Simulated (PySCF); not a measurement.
# C$_{4}$H$_{11}$BO$_{2}$: what the fields show

Input

```
{"job": {"kind": "sp", "xc": "wB97X", "basis": "ma-def2-SVP", "d3": "d3bj", "grid": 2}, "charge": 0, "multiplicity": 1}
C      2.663518     1.058214     0.328130
B      1.514831     0.018749     0.071477
O      1.842969    -1.264704    -0.274036
O      0.218884     0.432570     0.226328
C     -0.919847    -0.382524     0.030952
C     -2.004738     0.091131     0.979151
C     -1.352492    -0.332452    -1.425632
H      2.795495     1.196298     1.414553
H      3.625172     0.724200    -0.084878
H      2.409280     2.045282    -0.085211
H      1.091409    -1.856321    -0.375110
H     -0.679127    -1.433451     0.298067
H     -2.267698     1.137096     0.760189
H     -1.659297     0.036088     2.021355
H     -2.909574    -0.525884     0.877485
H     -2.246394    -0.952096    -1.591859
H     -1.589166     0.704013    -1.709891
H     -0.555712    -0.692865    -2.093337
```

Launched as:

```sh
OMP_NUM_THREADS=1 python redox_run.py task.json out
```

Geometry: PBE0-D3(BJ)/ma-def2-SVP.

Theory: DFT single point, gas phase, functional wB97X (PySCF 2.14.0, density-fitted response routines).

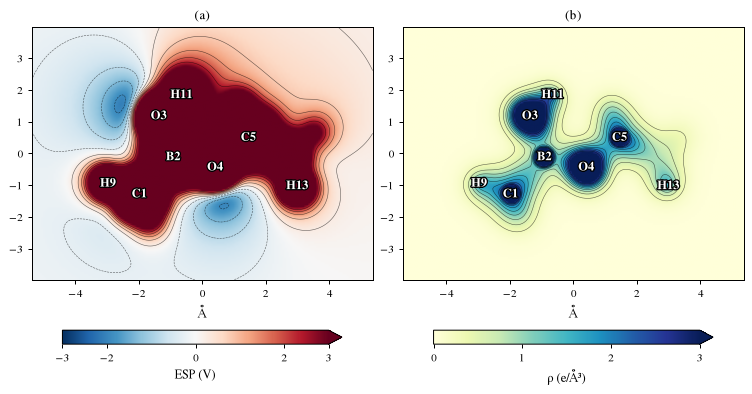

Figure 1. (a) molecular electrostatic potential; (b) total electron density on the plane of atoms B2, O3 and H11.

### What does the map show?

The plane passes through C, B, O and H nuclei. B–O (1.37 Å): the density is about 2.1 e/Å³ at the midpoint. C–O (1.41 Å): ρ at the midpoint is about 2 e/Å³, with its minimum of 1.7 e/Å³ about 0.5 Å from C. C–B (1.57 Å): ρ is about 1.4 e/Å³ halfway. O–H (0.96 Å): the density is about 3.7 e/Å³ at the midpoint. C–H (1.10 Å): ρ at the midpoint is about 1.9 e/Å³. In this plane, outside the dense part of the molecule, the potential is most negative (−2.0 V) near O3.

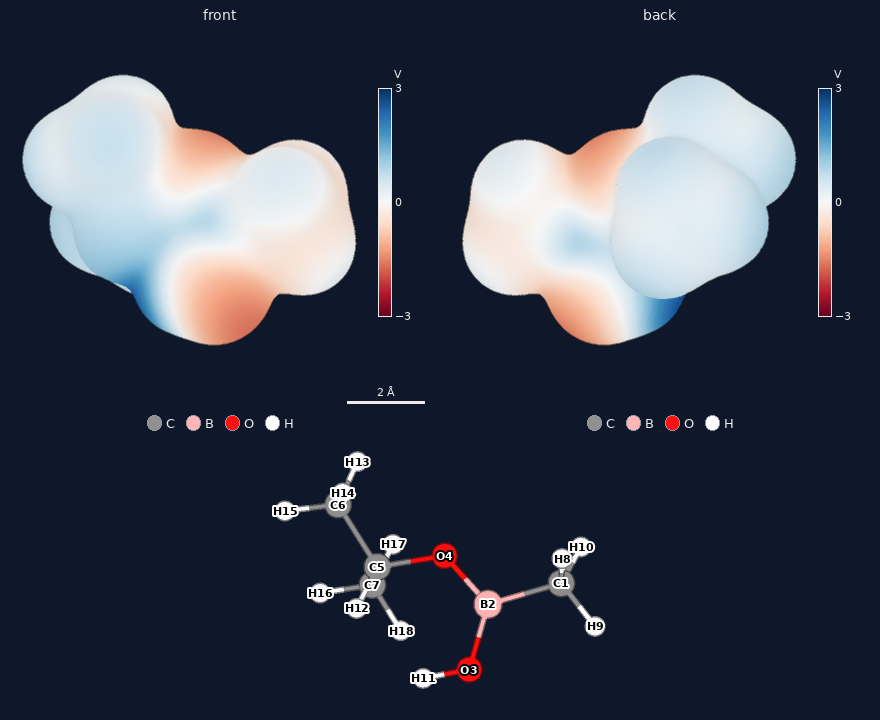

Figure 2. The electrostatic potential painted on the density surface at 0.002 e/bohr³, seen from the front and from behind; red is negative and blue positive. The bare structure is drawn below in the same view.

### Where is the surface potential most negative and most positive?

The most negative region (about −1.5 V, or −35 kcal/mol for a unit charge) lies over O3, the most positive (about +2.5 V, or +58 kcal/mol for a unit charge) over H11. O3 is a likely acceptor of a hydrogen bond.

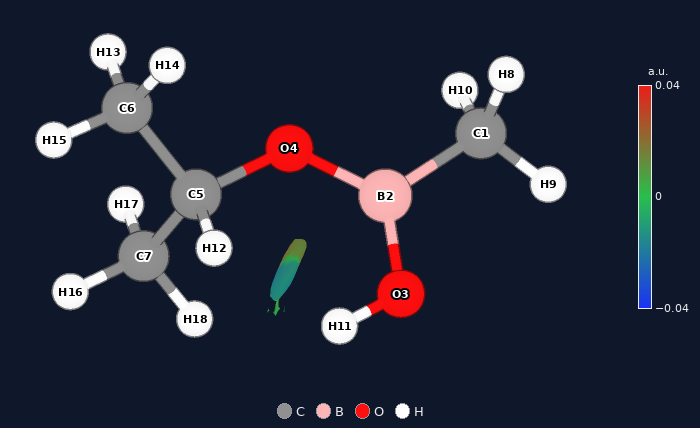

Figure 3. Non-covalent interaction (NCI) plot: the surface where the reduced density gradient is 0.5, for densities under 0.05 a.u., coloured by sign(λ₂)ρ; seen at a tilt.

### Which non-covalent interactions does the plot reveal?

Between H11 and O3 on one side and H12 and C5 on the other: a weak contact, attractive (blue-green) on one side and crowded (olive to red) on the other.

The PySCF run behind this (18 atoms in its input) took 18 s of wall time on one thread of Intel Xeon Platinum 8488C, with a peak memory of 0.92 GiB. The host was shared, so the time is rough.
